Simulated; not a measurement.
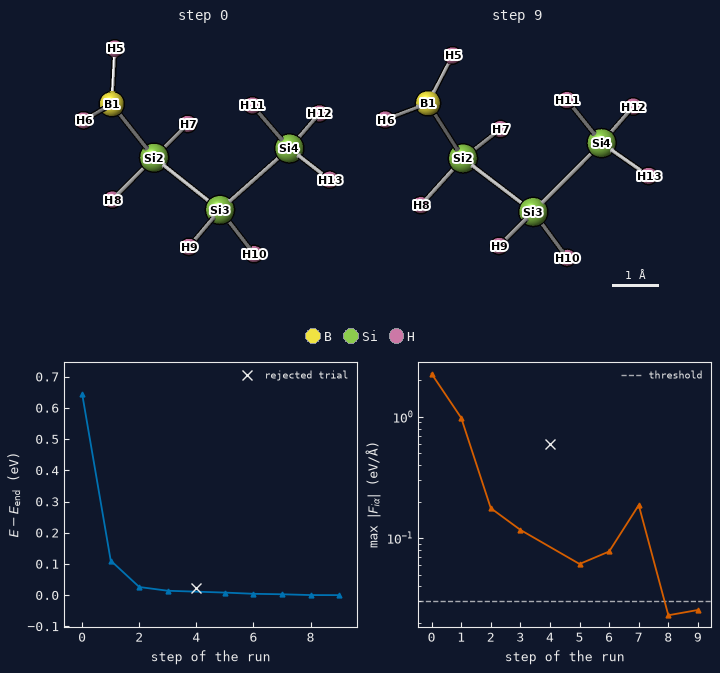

First and last geometry of a relaxation of BSi3H9 (coarse preliminary run), with the history of the run. A ball-and-stick model, seen at a tilt.

The start comes from a force field.

Computed with RKS PBE-D4/def2-SVP.

Input
```yaml
crystal:
  periodic: [false, false, false]
  atoms:
    - {symbol: B, position_ang: [-1.966500, -0.869900, -0.708400]}
    - {symbol: Si, position_ang: [-0.188800, -1.459900, -0.613700]}
    - {symbol: Si, position_ang: [0.883100, -0.250100, 0.894800]}
    - {symbol: Si, position_ang: [0.946300, 1.907300, 0.300200]}
    - {symbol: H, position_ang: [-2.428900, -0.399700, -1.754900]}
    - {symbol: H, position_ang: [-2.703900, -0.833700, 0.237400]}
    - {symbol: H, position_ang: [0.491700, -1.299000, -1.918400]}
    - {symbol: H, position_ang: [-0.136700, -2.856500, -0.225800]}
    - {symbol: H, position_ang: [0.269700, -0.388700, 2.260500]}
    - {symbol: H, position_ang: [2.311700, -0.711900, 1.011700]}
    - {symbol: H, position_ang: [-0.535200, 2.346000, 0.236700]}
    - {symbol: H, position_ang: [1.537000, 2.052300, -0.992100]}
    - {symbol: H, position_ang: [1.540900, 2.729000, 1.286800]}
basis:
  gaussian: {orbitals: def2-SVP}
hamiltonian: {xc: pbe, dispersion: d4}
relax: {f_tol: 0.03, max_steps: 200}
```

Command:
```bash
dft run in.yaml --threads 4 --pin off --events-out ev --progress --plain --max-ram 10444MiB
```

Q: Did the run converge, and what did it change?

A: It converged. The atom that moves furthest after the best rigid fit is H5 (0.74 Å). By element the largest moves are H 0.74 Å, Si 0.21 Å, B 0.09 Å. Near-neighbour distances that change, for instance: Si2–Si3 2.211 → 2.381 Å, Si3–Si4 2.239 → 2.353 Å, B1–Si2 1.875 → 1.987 Å, Si4–H13 1.415 → 1.506 Å. Bond angles that change, for instance: B1–Si2–Si3 108.8° → 98.8°, B1–Si2–H7 110.9° → 116.6°, H12–Si4–H13 113.5° → 108.8°. Among other motions, groups turn about B1–Si2 by about 30°. The energy falls by 0.645 eV in 8 accepted moves (9 points after the start). Largest force component: 2.3 eV/Å at the start, 0.025 eV/Å at the end. The line search rejected the trial step at point 4 of the run, counted from 0. Cost: 13 s on 4 threads of Arm Neoverse V1, on a shared host.

```
step  E − E(0), eV  largest force component, eV/Å      note
   0        0.0000                         2.2666          
   1       -0.5340                         0.9818          
   2       -0.6187                         0.1765          
   3       -0.6307                         0.1168          
   4       -0.6228                         0.5960  rejected
   5       -0.6365                         0.0611          
   6       -0.6404                         0.0775          
   7       -0.6419                         0.1871          
   8       -0.6445                         0.0231          
   9       -0.6447                         0.0255
```
